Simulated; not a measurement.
# LuPb (element-swapped structure): how the settings move a single-point run

Aim: see which settings change the result for LuPb (element-swapped structure), by how much, and at what cost.

Computed with an electronic-structure code (reference: DFT PBE, plane waves, PAW, scalar-relativistic, no spin polarisation, unless a step's input says otherwise).

**1. Starting point**

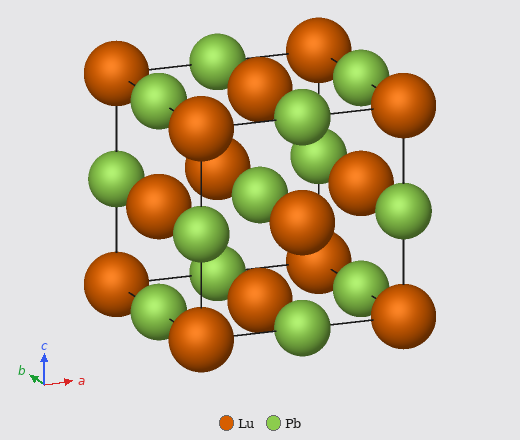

The starting structure, seen slightly off an axis (lutetium orange, lead green). Atoms on the faces are drawn again on the opposite ones. The cell drawn here is the conventional one.

Structure file:

```cif
data_structure
_symmetry_space_group_name_H-M 'P 1'
_symmetry_Int_Tables_number 1
_cell_length_a 4.3141
_cell_length_b 4.3141
_cell_length_c 4.3141
_cell_angle_alpha 60.000
_cell_angle_beta 60.000
_cell_angle_gamma 60.000
_cell_volume 56.77
loop_
_atom_site_label
_atom_site_type_symbol
_atom_site_fract_x
_atom_site_fract_y
_atom_site_fract_z
_atom_site_occupancy
Lu1 Lu 0.00000 0.00000 0.00000 1
Pb1 Pb 0.50000 0.50000 0.50000 1
```

**2. The reference run**

input.yaml

```yaml
crystal:
  lattice:
    - [0.0, 3.050531, 3.050531]
    - [3.050531, 0.0, 3.050531]
    - [3.050531, 3.050531, 0.0]
  atoms:
    - { symbol: Lu, position: [0.0, 0.0, 0.0] }
    - { symbol: Pb, position: [0.5, 0.5, 0.5] }
  symmetry: { tolerance: 0.0003 }
kpoints:
  mp_grid: { grid: [5, 5, 5], shift: [0, 0, 0] }
magnetization:
  spin_polarized: false
scf:
  occupations: { method: fermi_dirac }
hamiltonian:
  pseudopotentials: { kind: paw }
  xc: pbe
basis:
  ecutwfc: 420
output:
  forces: true
  stress: true
  eigenvalues: true
  write_density: true
  write_potential: true
  elf: true
  volumetric_format: npy
```

Started as:

```console
$ dft run input.yaml --threads 1 --pin off --max-ram 2560MiB --backend cpu --events-out ev --progress --plain --runs-dir out
```

Log (excerpt; [...] marks lines left out):

```text
Warning: RAYON_NUM_THREADS=1 ignored (pool sized by the plan → 1); use --threads N
[...]
Pseudopotentials: kind: paw
Pseudopotential: Lu, paw, valence charge 25, recommended cutoff 420 eV (normal), Lu.paw
Pseudopotential: Pb, paw, valence charge 14, recommended cutoff 420 eV (normal), Pb.paw
Functional definition: PBE
[...]
Crystal: 2 atoms, lattice volume = 56.775 Å³
Basis set: ecut = 420 eV, 1067 PW (Γ), exchange–correlation on 60×60×60 points (8 copies of the dense FFT grid, shifted against one another)
Bands: 24, of which v1, the nominal top of the filled ones, is band 20 counted from 1 (19 counted from 0)
Symmetry: 48 space group operations
Space group: Fm-3m (ITA 225), of the structure as read, at distance tolerance 1.2e-3 Å
k-points: 10 of 125
[...]
SCF iter   1: F=—  HF=-26639.243030 eV  |F-HF|=—  |Δ(HF+E_count)|=         —  Δρ=1.22e-3  dr2=5.04e-4  ethr=1.77e-3  ⟨swp⟩=5.2  Hψ=1173  notcnv=0
[...]
SCF iter   7: F=-26639.239911 eV  HF=-26639.239911 eV  |F-HF|=2.67e-8  |Δ(HF+E_count)|=   7.56e-8  Δρ=8.45e-6  dr2=4.17e-8  ethr=2.56e-10  ⟨swp⟩=10.9  Hψ=2428  notcnv=0
[...]
SCF converged after 7 iterations
Free energy (F): -26639.239911 eV
[...]
E sigma→0 (E₀):  -26639.214652 eV
Entropy (-TS):   -0.050519 eV (-25.259 meV/atom)
Fermi energy:    12.511654 eV
[...]
--- Forces (eV/Å), atoms counted from 1 ---
  atom   1  Lu     0.00000000    -0.00000000    -0.00000000
  atom   2  Pb     0.00000000    -0.00000000    -0.00000000
[...]
--- Stress (GPa, compression-positive) ---
        3.143657       0.000000       0.000000
       -0.000000       3.143657      -0.000000
        0.000000       0.000000       3.143657
  P = ⅓ Tr σ = 3.1437 GPa (31.437 kbar)
--- Band table (eV; the first three rows and the last of 10) ---
  k-point 0: bands = ["-43.7815", "-14.4547", "-14.4547", "-14.4547", "-3.7875", "-3.7875", "-3.6890", "-3.6890", "-3.6890", "2.6604", "7.4439", "7.4439", "7.4439", "7.4477", "7.4753", "7.4753", "7.4753", "14.3692", "14.3692", "14.3692", "15.3524", "15.3524", "15.3524", "15.3616"]
[...]
```

Run time: 1.2 s. Hardware: 1 thread of Intel Xeon 6975P-C (Granite Rapids), shared host; peak memory 0.37 GiB.

**3. Variant: n_extra_bands 16, accuracy medium**

Edit input.yaml of step 2 so:

```diff
@@ -15,2 +15,3 @@
   occupations: { method: fermi_dirac }
+  n_extra_bands: 16
 hamiltonian:
@@ -24,5 +25,2 @@
   eigenvalues: true
-  write_density: true
-  write_potential: true
-  elf: true
-  volumetric_format: npy
+accuracy: medium
```

Started as:

```console
$ dft run input.yaml --threads 1 --pin off --max-ram 2560MiB --backend cpu --events-out ev --progress --plain --runs-dir out
```

Log (excerpt; [...] marks lines left out):

```text
Warning: RAYON_NUM_THREADS=1 ignored (pool sized by the plan → 1); use --threads N
scf.n_extra_bands = 16 over 20 filled bands (N_el = 39.0): the run solves 36 bands
[...]
Pseudopotentials: kind: paw
Pseudopotential: Lu, paw, valence charge 25, recommended cutoff 420 eV (normal), Lu.paw
Pseudopotential: Pb, paw, valence charge 14, recommended cutoff 420 eV (normal), Pb.paw
Functional definition: PBE
[...]
Crystal: 2 atoms, lattice volume = 56.775 Å³
Basis set: ecut = 420 eV, 1067 PW (Γ), exchange–correlation on 60×60×60 points (8 copies of the dense FFT grid, shifted against one another)
Bands: 36, of which v1, the nominal top of the filled ones, is band 20 counted from 1 (19 counted from 0)
Symmetry: 48 space group operations
Space group: Fm-3m (ITA 225), of the structure as read, at distance tolerance 1.2e-3 Å
k-points: 10 of 125
[...]
SCF iter   1: F=—  HF=-26639.243459 eV  |F-HF|=—  |Δ(HF+E_count)|=         —  Δρ=1.21e-3  dr2=5.03e-4  ethr=1.77e-3  ⟨swp⟩=7.4  Hψ=1960  notcnv=0  defer=26
[...]
SCF iter   7: F=-26639.239911 eV  HF=-26639.239911 eV  |F-HF|=3.72e-8  |Δ(HF+E_count)|=   3.63e-8  Δρ=3.97e-6  dr2=9.90e-9  ethr=1.67e-10  ⟨swp⟩=5.8  Hψ=1208  notcnv=0
[...]
SCF converged after 7 iterations
Free energy (F): -26639.239911 eV
[...]
E sigma→0 (E₀):  -26639.214652 eV
Entropy (-TS):   -0.050519 eV (-25.259 meV/atom)
Fermi energy:    12.511615 eV
[...]
--- Forces (eV/Å), atoms counted from 1 ---
  atom   1  Lu     0.00000000     0.00000000    -0.00000000
  atom   2  Pb     0.00000000    -0.00000000    -0.00000000
[...]
--- Stress (GPa, compression-positive) ---
        3.144006       0.000000       0.000000
       -0.000000       3.144006      -0.000000
       -0.000000       0.000000       3.144006
  P = ⅓ Tr σ = 3.1440 GPa (31.440 kbar)
--- Band table (eV; the first three rows and the last of 10) ---
[...]
```

Wall time 1.5 s (1 thread of Intel Xeon 6975P-C (Granite Rapids), shared host); peak memory 0.37 GiB.

The changed input (band count and accuracy level) leaves the energy the same to the digits printed.

**4. Variant: n_extra_bands 8, chi_scale 0.0**

Edit input.yaml of step 2 so:

```diff
@@ -15,2 +15,4 @@
   occupations: { method: fermi_dirac }
+  n_extra_bands: 8
+  initial_density: { chi_scale: 0.0 }
 hamiltonian:
@@ -24,5 +26 @@
   eigenvalues: true
-  write_density: true
-  write_potential: true
-  elf: true
-  volumetric_format: npy
```

Started as:

```console
$ dft run input.yaml --threads 1 --pin off --max-ram 2560MiB --backend cpu --events-out ev --progress --plain --runs-dir out
```

Log (excerpt; [...] marks lines left out):

```text
Warning: RAYON_NUM_THREADS=1 ignored (pool sized by the plan → 1); use --threads N
scf.n_extra_bands = 8 over 20 filled bands (N_el = 39.0): the run solves 28 bands
[...]
Pseudopotentials: kind: paw
Pseudopotential: Lu, paw, valence charge 25, recommended cutoff 420 eV (normal), Lu.paw
Pseudopotential: Pb, paw, valence charge 14, recommended cutoff 420 eV (normal), Pb.paw
Functional definition: PBE
[...]
Crystal: 2 atoms, lattice volume = 56.775 Å³
Basis set: ecut = 420 eV, 1067 PW (Γ), exchange–correlation on 60×60×60 points (8 copies of the dense FFT grid, shifted against one another)
Bands: 28, of which v1, the nominal top of the filled ones, is band 20 counted from 1 (19 counted from 0)
Symmetry: 48 space group operations
Space group: Fm-3m (ITA 225), of the structure as read, at distance tolerance 1.2e-3 Å
k-points: 10 of 125
[...]
SCF iter   1: F=—  HF=-26639.293386 eV  |F-HF|=—  |Δ(HF+E_count)|=         —  Δρ=2.33e-2  dr2=3.29e-1  ethr=3.10e-3  ⟨swp⟩=5.1  Hψ=1333  notcnv=0
[...]
SCF iter   9: F=-26639.239911 eV  HF=-26639.239911 eV  |F-HF|=2.35e-9  |Δ(HF+E_count)|=   4.37e-8  Δρ=2.65e-6  dr2=4.31e-9  ethr=2.56e-10  ⟨swp⟩=13.2  Hψ=1884  notcnv=0
[...]
SCF converged after 9 iterations
Free energy (F): -26639.239911 eV
[...]
E sigma→0 (E₀):  -26639.214652 eV
Entropy (-TS):   -0.050518 eV (-25.259 meV/atom)
Fermi energy:    12.511593 eV
[...]
--- Forces (eV/Å), atoms counted from 1 ---
  atom   1  Lu     0.00000000     0.00000000    -0.00000000
  atom   2  Pb     0.00000000    -0.00000000    -0.00000000
[...]
--- Stress (GPa, compression-positive) ---
        3.143934       0.000000      -0.000000
        0.000000       3.143934       0.000000
       -0.000000       0.000000       3.143934
  P = ⅓ Tr σ = 3.1439 GPa (31.439 kbar)
--- Band table (eV; the first three rows and the last of 10) ---
[... band rows left out ...]
[...]
```

Wall time 1.4 s (1 thread of Intel Xeon 6975P-C (Granite Rapids), shared host); peak memory 0.34 GiB.

With the changed band count and start the energy agrees within 0.5 meV/atom.

**5. Variant: preconditioner kerker_dos**

Edit input.yaml of step 2 so:

```diff
@@ -15,2 +15,3 @@
   occupations: { method: fermi_dirac }
+  mixing: { preconditioner: kerker_dos }
 hamiltonian:
```

Started as:

```console
$ dft run input.yaml --threads 1 --pin off --max-ram 2560MiB --backend cpu --events-out ev --progress --plain --runs-dir out
```

Log (excerpt; [...] marks lines left out):

```text
Warning: RAYON_NUM_THREADS=1 ignored (pool sized by the plan → 1); use --threads N
[...]
Pseudopotentials: kind: paw
Pseudopotential: Lu, paw, valence charge 25, recommended cutoff 420 eV (normal), Lu.paw
Pseudopotential: Pb, paw, valence charge 14, recommended cutoff 420 eV (normal), Pb.paw
Functional definition: PBE
[...]
Crystal: 2 atoms, lattice volume = 56.775 Å³
Basis set: ecut = 420 eV, 1067 PW (Γ), exchange–correlation on 60×60×60 points (8 copies of the dense FFT grid, shifted against one another)
Bands: 24, of which v1, the nominal top of the filled ones, is band 20 counted from 1 (19 counted from 0)
Symmetry: 48 space group operations
Space group: Fm-3m (ITA 225), of the structure as read, at distance tolerance 1.2e-3 Å
k-points: 10 of 125
[...]
SCF iter   1: F=—  HF=-26639.243030 eV  |F-HF|=—  |Δ(HF+E_count)|=         —  Δρ=1.22e-3  dr2=5.04e-4  ethr=1.77e-3  ⟨swp⟩=5.2  Hψ=1173  notcnv=0
[...]
SCF iter   7: F=-26639.239911 eV  HF=-26639.239911 eV  |F-HF|=3.50e-9  |Δ(HF+E_count)|=   1.43e-7  Δρ=5.31e-6  dr2=1.67e-8  ethr=2.56e-10  ⟨swp⟩=11.0  Hψ=2487  notcnv=0
[...]
SCF converged after 7 iterations
Free energy (F): -26639.239911 eV
[...]
E sigma→0 (E₀):  -26639.214652 eV
Entropy (-TS):   -0.050518 eV (-25.259 meV/atom)
Fermi energy:    12.511639 eV
[...]
--- Forces (eV/Å), atoms counted from 1 ---
  atom   1  Lu     0.00000000    -0.00000000    -0.00000000
  atom   2  Pb     0.00000000    -0.00000000    -0.00000000
[...]
--- Stress (GPa, compression-positive) ---
        3.143782      -0.000000      -0.000000
       -0.000000       3.143782       0.000000
        0.000000      -0.000000       3.143782
  P = ⅓ Tr σ = 3.1438 GPa (31.438 kbar)
--- Band table (eV; the first three rows and the last of 10) ---
  k-point 0: bands = ["-43.7816", "-14.4547", "-14.4547", "-14.4547", "-3.7877", "-3.7877", "-3.6891", "-3.6891", "-3.6891", "2.6603", "7.4437", "7.4437", "7.4437", "7.4475", "7.4752", "7.4752", "7.4752", "14.3692", "14.3692", "14.3692", "15.3524", "15.3524", "15.3524", "15.3615"]
[...]
```

Wall time 1.4 s (1 thread of Intel Xeon 6975P-C (Granite Rapids), shared host); peak memory 0.37 GiB.

Energy and cycle count are those of the reference, so the change (mixing) left the result and the number of cycles as they were.

**6. Variant: mixing.algorithm msr1, mixing.beta 0.1**

Edit input.yaml of step 2 so:

```diff
@@ -15,2 +15,3 @@
   occupations: { method: fermi_dirac }
+  mixing: { algorithm: msr1, beta: 0.1 }
 hamiltonian:
```

Started as:

```console
$ dft run input.yaml --threads 1 --pin off --max-ram 2560MiB --backend cpu --events-out ev --progress --plain --runs-dir out
```

Log (excerpt; [...] marks lines left out):

```text
Warning: RAYON_NUM_THREADS=1 ignored (pool sized by the plan → 1); use --threads N
[...]
Pseudopotentials: kind: paw
Pseudopotential: Lu, paw, valence charge 25, recommended cutoff 420 eV (normal), Lu.paw
Pseudopotential: Pb, paw, valence charge 14, recommended cutoff 420 eV (normal), Pb.paw
Functional definition: PBE
[...]
Crystal: 2 atoms, lattice volume = 56.775 Å³
Basis set: ecut = 420 eV, 1067 PW (Γ), exchange–correlation on 60×60×60 points (8 copies of the dense FFT grid, shifted against one another)
Bands: 24, of which v1, the nominal top of the filled ones, is band 20 counted from 1 (19 counted from 0)
Symmetry: 48 space group operations
Space group: Fm-3m (ITA 225), of the structure as read, at distance tolerance 1.2e-3 Å
k-points: 10 of 125
[...]
SCF iter   1: F=—  HF=-26639.243030 eV  |F-HF|=—  |Δ(HF+E_count)|=         —  Δρ=1.22e-3  dr2=5.04e-4  ethr=1.77e-3  ⟨swp⟩=5.2  Hψ=1173  notcnv=0
[...]
SCF iter  10: F=-26639.239911 eV  HF=-26639.239911 eV  |F-HF|=9.90e-10  |Δ(HF+E_count)|=   8.47e-8  Δρ=2.23e-6  dr2=3.25e-9  ethr=1.58e-10  ⟨swp⟩=11.5  Hψ=2170  notcnv=0
[...]
SCF converged after 10 iterations
Free energy (F): -26639.239911 eV
[...]
E sigma→0 (E₀):  -26639.214653 eV
Entropy (-TS):   -0.050518 eV (-25.259 meV/atom)
Fermi energy:    12.511598 eV
[...]
--- Forces (eV/Å), atoms counted from 1 ---
  atom   1  Lu    -0.00000000     0.00000000    -0.00000000
  atom   2  Pb     0.00000000     0.00000000    -0.00000000
[...]
--- Stress (GPa, compression-positive) ---
        3.143790       0.000000      -0.000000
        0.000000       3.143790      -0.000000
       -0.000000       0.000000       3.143790
  P = ⅓ Tr σ = 3.1438 GPa (31.438 kbar)
--- Band table (eV; the first three rows and the last of 10) ---
  k-point 0: bands = ["-43.7818", "-14.4549", "-14.4549", "-14.4549", "-3.7877", "-3.7877", "-3.6892", "-3.6892", "-3.6892", "2.6603", "7.4434", "7.4434", "7.4434", "7.4472", "7.4749", "7.4749", "7.4749", "14.3691", "14.3691", "14.3691", "15.3523", "15.3523", "15.3523", "15.3614"]
[...]
```

Wall time 1.3 s (1 thread of Intel Xeon 6975P-C (Granite Rapids), shared host); peak memory 0.37 GiB.

The changed mixing doesn't alter the result here (within 0.5 meV/atom). Cost: 10 SCF cycles against 7.

**7. Side by side**

| run | ending | energy change | pressure (GPa) | gap (eV) | force (eV/Å) | cycles | time |
| --- | --- | --- | --- | --- | --- | --- | --- |
| reference | converged | 0 | 3.1 | 0.00 | 0.00 | 7 | 1.2 s |
| 1: n_extra_bands 16, accuracy medium | converged | 0.0 meV/atom | 3.1 | 0.00 | 0.00 | 7 | 1.5 s |
| 2: n_extra_bands 8, chi_scale 0.0 | converged | 0.0 meV/atom | 3.1 | 0.00 | 0.00 | 9 | 1.4 s |
| 3: preconditioner kerker_dos | converged | 0.0 meV/atom | 3.1 | 0.00 | 0.00 | 7 | 1.4 s |
| 4: mixing.algorithm msr1, mixing.beta 0.1 | converged | 0.0 meV/atom | 3.1 | 0.00 | 0.00 | 10 | 1.3 s |

Times don't compare one to one where runs were asked for different outputs or read a saved state (see the inputs); cycles may leave out searches for a lower state.

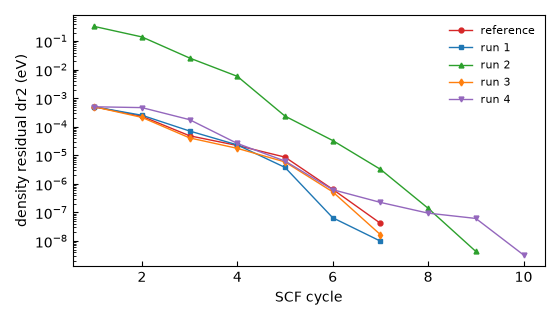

Residual by cycle in the longest SCF loop of each run; runs are numbered as in the table.

**Reading.** Of the converged runs whose energies compare with the reference's, none moves it noticeably.

The reference is no final answer either: it is run without spin, though an odd electron count or open d shells could carry moments; its mesh is coarse for a cell with so small a gap or none; the structure is made up and not relaxed.
